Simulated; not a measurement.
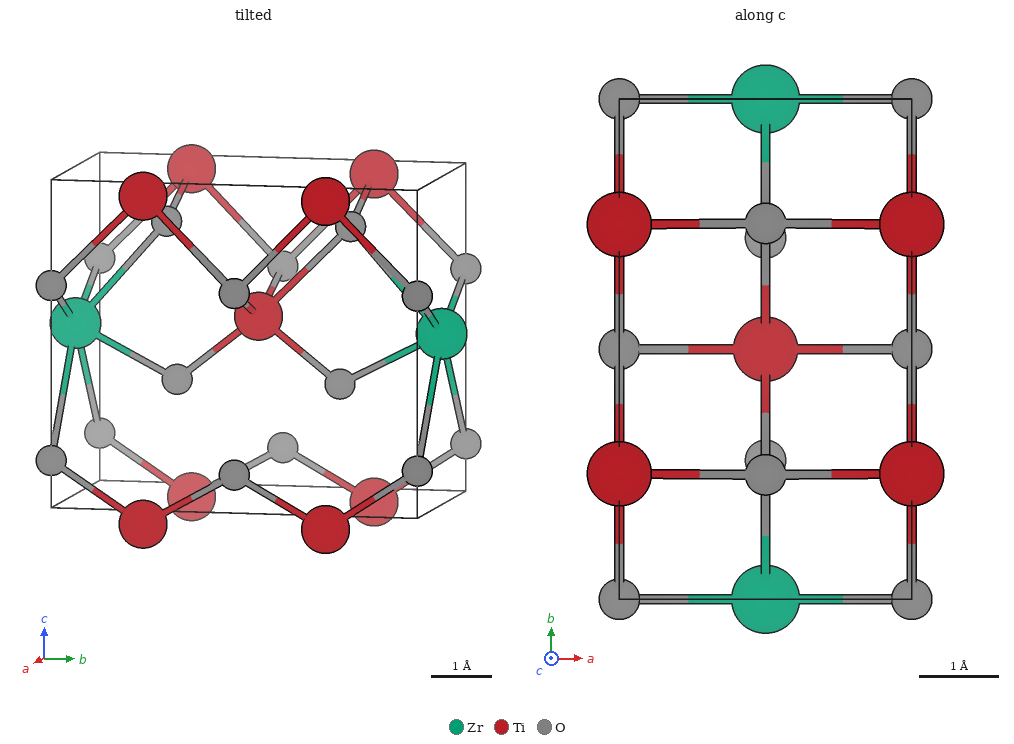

An orthographic ball-and-stick view of the structure, slightly off an axis and along the c axis. The frame is the conventional unit cell; atoms at its boundary are shown with their periodic copies.

ZrTi3O8, space group Pmm2 (No. 25), a = 3.703 Å, b = 6.336 Å, c = 5.582 Å, α = 90.00°, β = 90.00°, γ = 90.00°. Origin of the cell: a structure type filled with these elements by a generator (whether the compound takes this form wasn't checked). Earlier steps of the study, as a rule a relaxation of our own, may have changed the cell and positions, so they can lie some per cent off the listed ones. The program was used for an electronic-structure calculation on it.

This one geometry was computed with an electronic-structure code (DFT, plane waves, PAW) at five levels of theory: PBE with spin-orbit coupling, PBE0, PBE, HSE06 and r2SCAN. It was relaxed beforehand with r2SCAN.

**Which level gives the highest pressure at this volume, and what does that say about its equilibrium volume?**

Highest: PBE with spin-orbit coupling (4.7 GPa) and PBE (4.7 GPa), which points to the largest equilibrium volume. Lowest, with the smallest volume: PBE0 (-2.6 GPa) and HSE06 (-2.5 GPa). Levels within 0.5 GPa of each other can't be told apart.

**How does the band gap change with the level of theory?**

PBE with spin-orbit coupling: a gap of 2.81 eV, indirect; PBE: a gap of 2.81 eV, indirect; r2SCAN: a gap of 3.19 eV, indirect; HSE06: a gap of 4.35 eV, indirect; PBE0: a gap of 5.11 eV, indirect.

**Collect the results in a table.**

| level | cutoff (eV) | k-mesh of the run's cell | gap (eV) | pressure (GPa) |
| --- | --- | --- | --- | --- |
| PBE with spin-orbit coupling | 420 | 8×4×6 | 2.81 | 4.7 |
| PBE0 | 420 | 4×2×4 | 5.11 | -2.6 |
| PBE | 420 | 8×4×6 | 2.81 | 4.7 |
| HSE06 | 420 | 4×2×4 | 4.35 | -2.5 |
| r2SCAN | 500 | 8×4×6 | 3.19 | 0.0 |

Gaps are taken on the k-mesh, the band path or extra points of each run.

Cost: 5 timed runs behind this (inputs of 12 atoms) needed 4.7 to 48 s of wall time each (median 9 s), on one NVIDIA H100 GPU, with 2 threads of AMD EPYC 7R13 (Zen 3). For example: r2SCAN single point, 4.7 s; PBE band structure, 9 s; HSE06 single point, 47 s; PBE0 single point, 48 s. This isn't a like-for-like benchmark. The hosts were shared with other jobs. The program was a development build.
